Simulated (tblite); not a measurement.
# Geometry relaxation, with input and output: CHF₃

CHF₃ (fluoroform), SMILES FC(F)F, computed with GFN2-xTB geometry optimisation, gas phase (tblite 0.8.0).

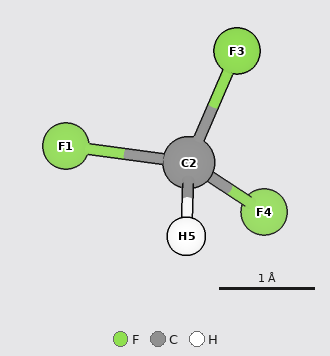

**Figure 1.** The starting structure (ball-and-stick view, seen at a tilt; atoms are numbered from 1 in the order of the input). Bond lengths as drawn: C–F 1.35 to 1.39 Å and C–H 1.15 Å.

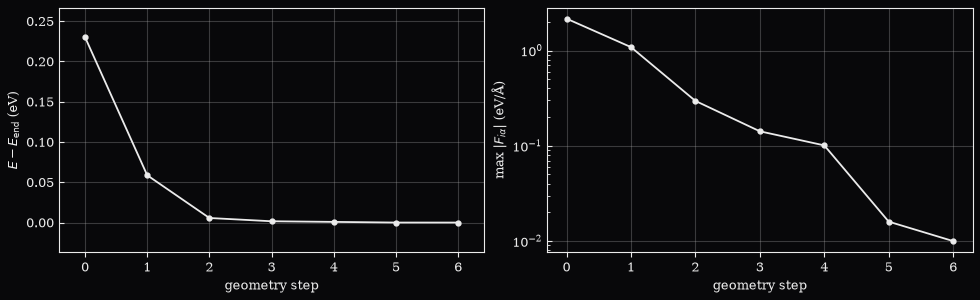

**Figure 2.** Progress of the relaxation, step by step (steps are counted from 0).

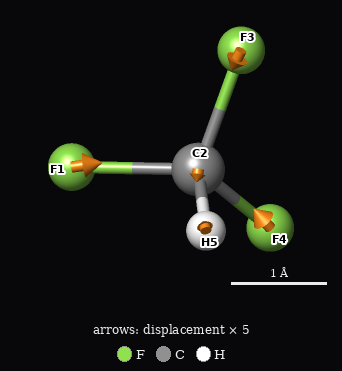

**Figure 3.** The starting structure with the displacements as orange arrows, magnified 5 times (ball-and-stick view, seen at a tilt). The two geometries are laid on each other by the best rigid fit. The energy falls by 0.230 eV in 6 geometry steps. Largest force component: 2.2 eV/Å at the start, 0.01 eV/Å at the end. The atom that moves furthest after the best rigid fit is F1 (0.067 Å). Largest moves by element: F 0.067 Å, C 0.028 Å, H 0.028 Å. Among the contacts that change: C2–F4 1.392 → 1.328 Å, C2–H5 1.148 → 1.104 Å, C2–F3 1.353 → 1.328 Å. Among the angles that change: F4–C2–H5 107.4° → 110.4°, F1–C2–F3 110.7° → 108.3°. (Atoms are counted from 1 in the order of the input.)

The input and output of the run follow.

**Input**
```
{"job": {"kind": "relax", "xc": "GFN2-xTB", "basis": "xTB"}, "charge": 0, "multiplicity": 1}
F      1.159900    -0.634700    -0.388100
C     -0.011900    -0.010300     0.035300
F     -1.096900    -0.727300    -0.336600
F     -0.060200     1.264700    -0.521300
H      0.026200     0.113400     1.176300
```

The first line tells a small driver script what to run in tblite; the rest is the geometry in Å.

Command:
```bash
OMP_NUM_THREADS=1 python <driver script> task.json out
```

**Log**
```
step      E/eV     max force
  0    -458.17952    2.343
  1    -458.35097    1.198
  2    -458.40403    0.400
  3    -458.40809    0.148
  4    -458.40887    0.106
  5    -458.40969    0.022
  6    -458.40970    0.010
```

**Trajectory as extended XYZ (Å, eV, eV/Å), 7 frames, from step=0 to step=6**
```
5
Properties=species:S:1:pos:R:3:forces:R:3 step=0 energy=-458.17952
F     1.1599   -0.6347   -0.3881   -2.0720   0.9940   0.4550
C    -0.0119   -0.0103    0.0353    0.6860   0.5220   0.0010
F    -1.0969   -0.7273   -0.3366    1.4250   0.8860   0.1870
F    -0.0602    1.2647   -0.5213    0.0280  -2.1610   0.5870
H     0.0262    0.1134    1.1763   -0.0670  -0.2400  -1.2310
5
Properties=species:S:1:pos:R:3:forces:R:3 step=1 energy=-458.35097
F     1.1303   -0.6205   -0.3816   -1.0740   0.5100   0.1490
C    -0.0021   -0.0029    0.0353    0.3120   0.2690   0.3370
F    -1.0765   -0.7147   -0.3339    0.7750   0.4690   0.0260
F    -0.0598    1.2338   -0.5129    0.0200  -1.0860   0.1750
H     0.0253    0.1099    1.1587   -0.0340  -0.1620  -0.6870
5
Properties=species:S:1:pos:R:3:forces:R:3 step=2 energy=-458.40403
F     1.0977   -0.6050   -0.3770    0.2440  -0.1510  -0.1800
C     0.0075    0.0053    0.0452   -0.2150  -0.0860   0.2580
F    -1.0530   -0.7004   -0.3330   -0.0110  -0.0240  -0.0790
F    -0.0592    1.2008   -0.5075   -0.0160   0.2960  -0.2680
H     0.0243    0.1051    1.1379   -0.0010  -0.0350   0.2690
5
Properties=species:S:1:pos:R:3:forces:R:3 step=3 energy=-458.40809
F     1.1031   -0.6080   -0.3794   -0.0610   0.0140  -0.0540
C     0.0042    0.0037    0.0473   -0.0040   0.0290   0.0540
F    -1.0550   -0.7018   -0.3340    0.0730   0.0350  -0.0430
F    -0.0594    1.2068   -0.5110   -0.0040  -0.0380  -0.1000
H     0.0243    0.1050    1.1426   -0.0040  -0.0400   0.1420
5
Properties=species:S:1:pos:R:3:forces:R:3 step=4 energy=-458.40887
F     1.1022   -0.6078   -0.3804   -0.0560   0.0190  -0.0310
C     0.0039    0.0041    0.0486    0.0210   0.0380   0.0290
F    -1.0537   -0.7012   -0.3347    0.0400   0.0200  -0.0330
F    -0.0595    1.2063   -0.5128   -0.0020  -0.0450  -0.0650
H     0.0243    0.1043    1.1451   -0.0030  -0.0320   0.1010
5
Properties=species:S:1:pos:R:3:forces:R:3 step=5 energy=-458.40969
F     1.0995   -0.6071   -0.3827   -0.0030   0.0110   0.0060
C     0.0042    0.0058    0.0514    0.0160   0.0130  -0.0080
F    -1.0509   -0.6998   -0.3367   -0.0130   0.0000   0.0020
F    -0.0597    1.2044   -0.5171    0.0010  -0.0120  -0.0050
H     0.0241    0.1024    1.1507   -0.0010  -0.0120   0.0040
5
Properties=species:S:1:pos:R:3:forces:R:3 step=6 energy=-458.40970
F     1.0994   -0.6069   -0.3827    0.0040   0.0070   0.0040
C     0.0044    0.0060    0.0514    0.0030   0.0030  -0.0020
F    -1.0510   -0.6998   -0.3367   -0.0070   0.0030   0.0050
F    -0.0597    1.2042   -0.5173    0.0010  -0.0030  -0.0050
H     0.0240    0.1022    1.1509   -0.0010  -0.0100  -0.0010
```

**Key numbers**

```csv
quantity,value
outcome,converged
total energy,−458.4097 eV
hardware,"1 CPU thread, shared host"
peak memory,0.19 GiB
```

Cost: the GFN2-xTB geometry optimisation behind this (5 atoms in its input) took 0.03 s (wall time) on one thread of Arm Neoverse N1. The machine was shared, so the time is rough.
